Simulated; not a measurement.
Run report: SiH3O2F, molecular dynamics (part 1 of 2)

SiH3O2F, computed with RHF/def2-SVP.

One setting was made poor on purpose. It belongs to a series of runs on one base structure; here: dynamics from the start. Figures and captions count atoms from 1; the log counts them from 0 in places.

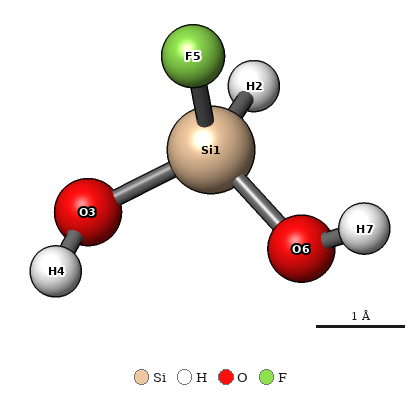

The structure as given in the input (ball-and-stick view, seen at a tilt; atoms are numbered from 1 in the order of the input).

Results in brief:

| quantity | value |
| --- | --- |
| outcome | finished |
| mean temperature over the second half | 355 K |
| trajectory | 100 steps, 25 fs |
| ensemble | nvt_langevin |
| temperature in the input | 400.0 K |
| time step | 0.25 fs |
| potential energy (last step) | −14686.3334 eV |
| mean-field energy (last step) | −14686.3334 eV |
| largest force (length of the vector) (last step) | 1.843 eV/Å |
| hardware | 1 thread of Arm Neoverse V1, 24 GiB of memory available, shared host |
| wall time | 79 s |
| peak memory | 0.14 GiB |

Notes:

A deliberately poor setting: friction. So short a trajectory is not equilibrated. The logged temperature at the start can lie below the typed one, since it is counted over all degrees of freedom.

The input:
```yaml
crystal:
  periodic: [false, false, false]
  atoms:
    - { symbol: Si, position_ang: [0.082753, -0.127288, 0.184015] }
    - { symbol: H, position_ang: [0.049002, 0.26108, 1.588007] }
    - { symbol: O, position_ang: [1.627793, -0.181757, -0.305336] }
    - { symbol: H, position_ang: [1.869336, -0.605738, -1.114144] }
    - { symbol: F, position_ang: [-0.735967, 0.985998, -0.635151] }
    - { symbol: O, position_ang: [-0.629305, -1.560289, -0.133339] }
    - { symbol: H, position_ang: [-1.564912, -1.634105, -0.235552] }
basis:
  gaussian: { orbitals: def2-SVP }
hamiltonian:
  xc: hf
md:
  timestep: 0.25
  n_steps: 100
  ensemble: nvt_langevin
  temperature: 400.0
  initial_velocities: maxwell_boltzmann
  seed: 521282
  friction: 0.5
```

Command:
```bash
dft run input.yaml --threads 1 --pin off --max-ram 2048MiB --backend cpu --events-out ev --progress --plain --runs-dir out
```

Output:
```
Engine: dft, aarch64-unknown-linux-gnu
Functional definition: HF
  exchange = exact_x
  correlation = 0
747 factors; integrals over basis functions are off by at most 5.5e-4 eV
mean field evaluation 1: about -14682.7180 eV, gradient 4.6e1 eV
mean field evaluation 2: about -14682.7185 eV, gradient 4.6e1 eV
mean field evaluation 4: about -14686.4031 eV, gradient 2.2e0 eV
mean field evaluation 8: about -14686.4195 eV, gradient 1.1e-2 eV
mean field -14686.41946304 eV, -539.7159604541 hartree, gradient 1.6e-5 eV, S^2 0.000000; 0 other end points of the search recorded, 0 dependent functions left out
the calculation of the forces begins
reference -14686.41946304 eV, -539.7159604541 hartree; 21, 21 occupied and 54, 54 virtual orbitals, 747 factors
md step     0: t =     0.00 fs  T =   342.9 K  F+E_penalty+E_count = -14686.41946304 eV  E_kin = 0.310224 eV  (30 SCF iters)
these checks for a lower state are left out or cut short: starts, cluster_reference, orbital_swaps, neighbouring_geometries, increment
747 factors; integrals over basis functions are off by at most 5.5e-4 eV
mean field -14686.41902998 eV, -539.7159445395 hartree, gradient 1.5e-5 eV, S^2 0.000000; 0 other end points of the search recorded, 0 dependent functions left out
the calculation of the forces begins
reference -14686.41902998 eV, -539.7159445395 hartree; 21, 21 occupied and 54, 54 virtual orbitals, 747 factors
md step     1: t =     0.25 fs  T =   208.8 K  F+E_penalty+E_count = -14686.41902998 eV  E_kin = 0.188900 eV  (23 SCF iters)
[... from here on the SCF iterations and repeated set-up lines of each step are left out, up to the last step ...]
md step     2: t =     0.50 fs  T =   250.6 K  F+E_penalty+E_count = -14686.41859017 eV  E_kin = 0.226730 eV  (23 SCF iters)
md step     3: t =     0.75 fs  T =   310.4 K  F+E_penalty+E_count = -14686.41811259 eV  E_kin = 0.280895 eV  (23 SCF iters)
md step     4: t =     1.00 fs  T =   321.0 K  F+E_penalty+E_count = -14686.41587082 eV  E_kin = 0.290413 eV  (23 SCF iters)
md step     5: t =     1.25 fs  T =   342.9 K  F+E_penalty+E_count = -14686.41212167 eV  E_kin = 0.310253 eV  (23 SCF iters)
md step     6: t =     1.50 fs  T =   486.5 K  F+E_penalty+E_count = -14686.40628672 eV  E_kin = 0.440226 eV  (23 SCF iters)
md step     7: t =     1.75 fs  T =   506.3 K  F+E_penalty+E_count = -14686.39706484 eV  E_kin = 0.458101 eV  (22 SCF iters)
md step     8: t =     2.00 fs  T =   440.0 K  F+E_penalty+E_count = -14686.38695886 eV  E_kin = 0.398159 eV  (22 SCF iters)
md step     9: t =     2.25 fs  T =   483.8 K  F+E_penalty+E_count = -14686.37596051 eV  E_kin = 0.437758 eV  (22 SCF iters)
md step    10: t =     2.50 fs  T =   458.9 K  F+E_penalty+E_count = -14686.36614186 eV  E_kin = 0.415180 eV  (22 SCF iters)
md step    11: t =     2.75 fs  T =   507.5 K  F+E_penalty+E_count = -14686.36283683 eV  E_kin = 0.459186 eV  (22 SCF iters)
md step    12: t =     3.00 fs  T =   365.4 K  F+E_penalty+E_count = -14686.36621498 eV  E_kin = 0.330658 eV  (22 SCF iters)
md step    13: t =     3.25 fs  T =   434.9 K  F+E_penalty+E_count = -14686.37385056 eV  E_kin = 0.393544 eV  (22 SCF iters)
md step    14: t =     3.50 fs  T =   440.7 K  F+E_penalty+E_count = -14686.38263392 eV  E_kin = 0.398758 eV  (22 SCF iters)
md step    15: t =     3.75 fs  T =   497.6 K  F+E_penalty+E_count = -14686.38915472 eV  E_kin = 0.450216 eV  (22 SCF iters)
md step    16: t =     4.00 fs  T =   433.3 K  F+E_penalty+E_count = -14686.38965044 eV  E_kin = 0.392087 eV  (22 SCF iters)
md step    17: t =     4.25 fs  T =   437.4 K  F+E_penalty+E_count = -14686.38682145 eV  E_kin = 0.395747 eV  (22 SCF iters)
md step    18: t =     4.50 fs  T =   363.6 K  F+E_penalty+E_count = -14686.38410889 eV  E_kin = 0.329008 eV  (23 SCF iters)
md step    19: t =     4.75 fs  T =   359.2 K  F+E_penalty+E_count = -14686.38231403 eV  E_kin = 0.325003 eV  (23 SCF iters)
md step    20: t =     5.00 fs  T =   298.5 K  F+E_penalty+E_count = -14686.38120580 eV  E_kin = 0.270117 eV  (23 SCF iters)
md step    21: t =     5.25 fs  T =   496.1 K  F+E_penalty+E_count = -14686.37924882 eV  E_kin = 0.448848 eV  (22 SCF iters)
md step    22: t =     5.50 fs  T =   482.7 K  F+E_penalty+E_count = -14686.37365188 eV  E_kin = 0.436791 eV  (22 SCF iters)
md step    23: t =     5.75 fs  T =   508.2 K  F+E_penalty+E_count = -14686.36617431 eV  E_kin = 0.459847 eV  (22 SCF iters)
md step    24: t =     6.00 fs  T =   502.4 K  F+E_penalty+E_count = -14686.35753771 eV  E_kin = 0.454545 eV  (22 SCF iters)
md step    25: t =     6.25 fs  T =   440.0 K  F+E_penalty+E_count = -14686.34654932 eV  E_kin = 0.398163 eV  (22 SCF iters)
md step    26: t =     6.50 fs  T =   450.1 K  F+E_penalty+E_count = -14686.33356192 eV  E_kin = 0.407223 eV  (30 SCF iters)
md step    27: t =     6.75 fs  T =   334.8 K  F+E_penalty+E_count = -14686.32323575 eV  E_kin = 0.302946 eV  (22 SCF iters)
md step    28: t =     7.00 fs  T =   280.6 K  F+E_penalty+E_count = -14686.31693020 eV  E_kin = 0.253930 eV  (22 SCF iters)
md step    29: t =     7.25 fs  T =   302.5 K  F+E_penalty+E_count = -14686.31004161 eV  E_kin = 0.273750 eV  (22 SCF iters)
md step    30: t =     7.50 fs  T =   284.8 K  F+E_penalty+E_count = -14686.30620507 eV  E_kin = 0.257725 eV  (22 SCF iters)
md step    31: t =     7.75 fs  T =   334.9 K  F+E_penalty+E_count = -14686.30142149 eV  E_kin = 0.302988 eV  (22 SCF iters)
md step    32: t =     8.00 fs  T =   408.2 K  F+E_penalty+E_count = -14686.29516192 eV  E_kin = 0.369381 eV  (22 SCF iters)
md step    33: t =     8.25 fs  T =   407.3 K  F+E_penalty+E_count = -14686.28919134 eV  E_kin = 0.368497 eV  (22 SCF iters)
md step    34: t =     8.50 fs  T =   399.2 K  F+E_penalty+E_count = -14686.28026067 eV  E_kin = 0.361242 eV  (22 SCF iters)
md step    35: t =     8.75 fs  T =   319.0 K  F+E_penalty+E_count = -14686.26901917 eV  E_kin = 0.288617 eV  (22 SCF iters)
md step    36: t =     9.00 fs  T =   433.3 K  F+E_penalty+E_count = -14686.25629430 eV  E_kin = 0.392071 eV  (22 SCF iters)
md step    37: t =     9.25 fs  T =   388.5 K  F+E_penalty+E_count = -14686.24020982 eV  E_kin = 0.351536 eV  (22 SCF iters)
md step    38: t =     9.50 fs  T =   274.3 K  F+E_penalty+E_count = -14686.22810467 eV  E_kin = 0.248223 eV  (23 SCF iters)
md step    39: t =     9.75 fs  T =   287.8 K  F+E_penalty+E_count = -14686.22329916 eV  E_kin = 0.260395 eV  (23 SCF iters)
md step    40: t =    10.00 fs  T =   397.5 K  F+E_penalty+E_count = -14686.22027390 eV  E_kin = 0.359634 eV  (23 SCF iters)
md step    41: t =    10.25 fs  T =   388.1 K  F+E_penalty+E_count = -14686.21966744 eV  E_kin = 0.351130 eV  (23 SCF iters)
md step    42: t =    10.50 fs  T =   330.7 K  F+E_penalty+E_count = -14686.22079668 eV  E_kin = 0.299264 eV  (23 SCF iters)
md step    43: t =    10.75 fs  T =   356.7 K  F+E_penalty+E_count = -14686.22053581 eV  E_kin = 0.322721 eV  (23 SCF iters)
md step    44: t =    11.00 fs  T =   454.4 K  F+E_penalty+E_count = -14686.21821517 eV  E_kin = 0.411190 eV  (22 SCF iters)
md step    45: t =    11.25 fs  T =   400.5 K  F+E_penalty+E_count = -14686.21037848 eV  E_kin = 0.362398 eV  (22 SCF iters)
md step    46: t =    11.50 fs  T =   318.5 K  F+E_penalty+E_count = -14686.19631176 eV  E_kin = 0.288146 eV  (22 SCF iters)
md step    47: t =    11.75 fs  T =   294.1 K  F+E_penalty+E_count = -14686.17852260 eV  E_kin = 0.266099 eV  (22 SCF iters)
md step    48: t =    12.00 fs  T =   354.9 K  F+E_penalty+E_count = -14686.16340022 eV  E_kin = 0.321136 eV  (22 SCF iters)
md step    49: t =    12.25 fs  T =   294.1 K  F+E_penalty+E_count = -14686.15274169 eV  E_kin = 0.266097 eV  (22 SCF iters)
md step    50: t =    12.50 fs  T =   245.1 K  F+E_penalty+E_count = -14686.14956298 eV  E_kin = 0.221784 eV  (22 SCF iters)
md step    51: t =    12.75 fs  T =   256.8 K  F+E_penalty+E_count = -14686.15531964 eV  E_kin = 0.232380 eV  (23 SCF iters)
md step    52: t =    13.00 fs  T =   309.4 K  F+E_penalty+E_count = -14686.16020640 eV  E_kin = 0.279987 eV  (23 SCF iters)
md step    53: t =    13.25 fs  T =   318.9 K  F+E_penalty+E_count = -14686.16365494 eV  E_kin = 0.288555 eV  (30 SCF iters)
md step    54: t =    13.50 fs  T =   348.5 K  F+E_penalty+E_count = -14686.16531213 eV  E_kin = 0.315343 eV  (23 SCF iters)
md step    55: t =    13.75 fs  T =   316.3 K  F+E_penalty+E_count = -14686.16184794 eV  E_kin = 0.286190 eV  (23 SCF iters)
md step    56: t =    14.00 fs  T =   365.1 K  F+E_penalty+E_count = -14686.16056170 eV  E_kin = 0.330324 eV  (22 SCF iters)
md step    57: t =    14.25 fs  T =   488.8 K  F+E_penalty+E_count = -14686.16710401 eV  E_kin = 0.442282 eV  (23 SCF iters)
md step    58: t =    14.50 fs  T =   306.8 K  F+E_penalty+E_count = -14686.18220333 eV  E_kin = 0.277606 eV  (23 SCF iters)
md step    59: t =    14.75 fs  T =   352.4 K  F+E_penalty+E_count = -14686.19473460 eV  E_kin = 0.318875 eV  (23 SCF iters)
md step    60: t =    15.00 fs  T =   564.4 K  F+E_penalty+E_count = -14686.21030544 eV  E_kin = 0.510655 eV  (22 SCF iters)
md step    61: t =    15.25 fs  T =   493.0 K  F+E_penalty+E_count = -14686.22760233 eV  E_kin = 0.446036 eV  (22 SCF iters)
md step    62: t =    15.50 fs  T =   328.6 K  F+E_penalty+E_count = -14686.23762048 eV  E_kin = 0.297336 eV  (22 SCF iters)
md step    63: t =    15.75 fs  T =   264.8 K  F+E_penalty+E_count = -14686.24091549 eV  E_kin = 0.239569 eV  (22 SCF iters)
md step    64: t =    16.00 fs  T =   216.1 K  F+E_penalty+E_count = -14686.23465947 eV  E_kin = 0.195490 eV  (22 SCF iters)
md step    65: t =    16.25 fs  T =   226.8 K  F+E_penalty+E_count = -14686.22451379 eV  E_kin = 0.205207 eV  (23 SCF iters)
md step    66: t =    16.50 fs  T =   408.4 K  F+E_penalty+E_count = -14686.21951670 eV  E_kin = 0.369555 eV  (22 SCF iters)
md step    67: t =    16.75 fs  T =   284.6 K  F+E_penalty+E_count = -14686.22107705 eV  E_kin = 0.257553 eV  (22 SCF iters)
md step    68: t =    17.00 fs  T =   249.1 K  F+E_penalty+E_count = -14686.22315000 eV  E_kin = 0.225434 eV  (22 SCF iters)
md step    69: t =    17.25 fs  T =   245.1 K  F+E_penalty+E_count = -14686.22325696 eV  E_kin = 0.221814 eV  (22 SCF iters)
md step    70: t =    17.50 fs  T =   276.5 K  F+E_penalty+E_count = -14686.22313965 eV  E_kin = 0.250227 eV  (22 SCF iters)
md step    71: t =    17.75 fs  T =   391.1 K  F+E_penalty+E_count = -14686.22456063 eV  E_kin = 0.353834 eV  (22 SCF iters)
md step    72: t =    18.00 fs  T =   299.3 K  F+E_penalty+E_count = -14686.22432510 eV  E_kin = 0.270842 eV  (22 SCF iters)
md step    73: t =    18.25 fs  T =   373.9 K  F+E_penalty+E_count = -14686.22182487 eV  E_kin = 0.338322 eV  (22 SCF iters)
md step    74: t =    18.50 fs  T =   374.5 K  F+E_penalty+E_count = -14686.21882064 eV  E_kin = 0.338886 eV  (22 SCF iters)
md step    75: t =    18.75 fs  T =   438.0 K  F+E_penalty+E_count = -14686.20986833 eV  E_kin = 0.396323 eV  (22 SCF iters)
md step    76: t =    19.00 fs  T =   481.9 K  F+E_penalty+E_count = -14686.19601450 eV  E_kin = 0.436051 eV  (22 SCF iters)
md step    77: t =    19.25 fs  T =   423.0 K  F+E_penalty+E_count = -14686.18023586 eV  E_kin = 0.382723 eV  (22 SCF iters)
md step    78: t =    19.50 fs  T =   567.8 K  F+E_penalty+E_count = -14686.17152693 eV  E_kin = 0.513726 eV  (22 SCF iters)
md step    79: t =    19.75 fs  T =   615.6 K  F+E_penalty+E_count = -14686.18019689 eV  E_kin = 0.557030 eV  (22 SCF iters)
md step    80: t =    20.00 fs  T =   488.6 K  F+E_penalty+E_count = -14686.20138535 eV  E_kin = 0.442114 eV  (31 SCF iters)
md step    81: t =    20.25 fs  T =   511.9 K  F+E_penalty+E_count = -14686.23336927 eV  E_kin = 0.463182 eV  (22 SCF iters)
md step    82: t =    20.50 fs  T =   600.8 K  F+E_penalty+E_count = -14686.27117868 eV  E_kin = 0.543624 eV  (22 SCF iters)
md step    83: t =    20.75 fs  T =   544.8 K  F+E_penalty+E_count = -14686.30174701 eV  E_kin = 0.492914 eV  (22 SCF iters)
md step    84: t =    21.00 fs  T =   475.5 K  F+E_penalty+E_count = -14686.32548646 eV  E_kin = 0.430208 eV  (22 SCF iters)
md step    85: t =    21.25 fs  T =   384.9 K  F+E_penalty+E_count = -14686.34199906 eV  E_kin = 0.348295 eV  (22 SCF iters)
md step    86: t =    21.50 fs  T =   313.8 K  F+E_penalty+E_count = -14686.35010695 eV  E_kin = 0.283932 eV  (22 SCF iters)
md step    87: t =    21.75 fs  T =   269.4 K  F+E_penalty+E_count = -14686.35220864 eV  E_kin = 0.243738 eV  (22 SCF iters)
md step    88: t =    22.00 fs  T =   314.6 K  F+E_penalty+E_count = -14686.35085870 eV  E_kin = 0.284669 eV  (22 SCF iters)
md step    89: t =    22.25 fs  T =   326.4 K  F+E_penalty+E_count = -14686.34606134 eV  E_kin = 0.295325 eV  (22 SCF iters)
md step    90: t =    22.50 fs  T =   221.4 K  F+E_penalty+E_count = -14686.34358877 eV  E_kin = 0.200295 eV  (22 SCF iters)
md step    91: t =    22.75 fs  T =   173.7 K  F+E_penalty+E_count = -14686.34646453 eV  E_kin = 0.157192 eV  (23 SCF iters)
md step    92: t =    23.00 fs  T =   273.6 K  F+E_penalty+E_count = -14686.35204477 eV  E_kin = 0.247536 eV  (23 SCF iters)
md step    93: t =    23.25 fs  T =   304.3 K  F+E_penalty+E_count = -14686.35943760 eV  E_kin = 0.275362 eV  (23 SCF iters)
md step    94: t =    23.50 fs  T =   333.8 K  F+E_penalty+E_count = -14686.36768555 eV  E_kin = 0.302007 eV  (22 SCF iters)
md step    95: t =    23.75 fs  T =   374.6 K  F+E_penalty+E_count = -14686.37478951 eV  E_kin = 0.338930 eV  (22 SCF iters)
md step    96: t =    24.00 fs  T =   418.2 K  F+E_penalty+E_count = -14686.37425158 eV  E_kin = 0.378377 eV  (22 SCF iters)
md step    97: t =    24.25 fs  T =   281.8 K  F+E_penalty+E_count = -14686.36369270 eV  E_kin = 0.254987 eV  (22 SCF iters)
```
